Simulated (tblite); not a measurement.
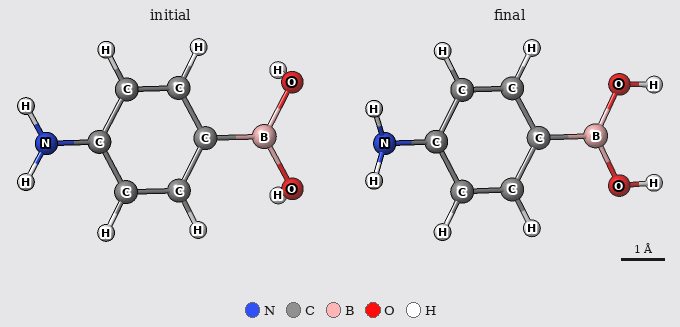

The structure of C$_{6}$H$_{8}$BNO$_{2}$ before (left) and after (right) a relaxation, at one scale.

A ball-and-stick model, seen at a tilt.

Level of theory: GFN2-xTB geometry optimisation, gas phase (tblite). 

### Describe what moved and what it gained.

The energy falls by 139.9 kJ/mol in 64 geometry steps. The largest moves after the best rigid fit, 0.93 Å, are those of H atoms. Largest moves by element: H 0.93 Å, O 0.36 Å, B 0.28 Å, C 0.20 Å, N 0.05 Å. Among the contacts that change: B–O 1.465 → 1.362 Å, H–N 1.051 → 1.007 Å, H–O 0.994 → 0.958 Å, C–N 1.416 → 1.380 Å. Bond angles that change, for instance: B–O–H 104.3° → 116.6°, B–O–H 105.1° → 116.6°, C–N–H 121.4° → 116.4°. Among other motions, torsion angles change about B–O by about 90°, B–O by about 90°.

The GFN2-xTB geometry optimisation behind this (18 atoms in its input) needed 0.39 s of wall time on one thread of Intel Xeon 6975P-C, with a peak memory of 0.18 GiB. The host was shared with other jobs, which can slow a run.
